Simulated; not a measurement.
# O on the Cu(111) surface

O atoms on one face of a Cu(111) slab of four planes, one for every nine atoms of the outermost plane. The atoms were relaxed with PBE. Deeper planes are drawn paler.

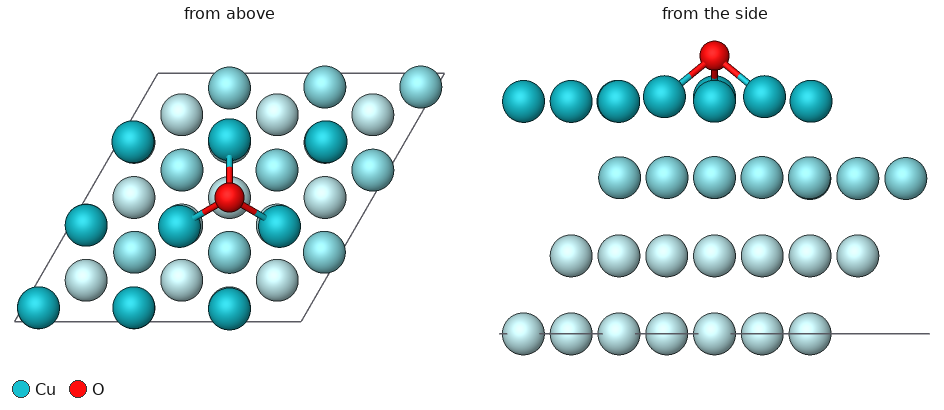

Each O sits in a hollow between three atoms, 1.18 Å above the outermost plane of Cu, with O–Cu distances of 1.89 Å. No atom of the second plane lies below it, which makes it the fcc hollow. Whether another site would be lower in energy isn't told by this run.

Cost of the run (relaxation of atoms, PBE, Cu36O, 37 atoms, k-mesh 4×4×1, cutoff 420 eV): 14 min of wall time on 4 threads of Arm Neoverse V1, shared host.
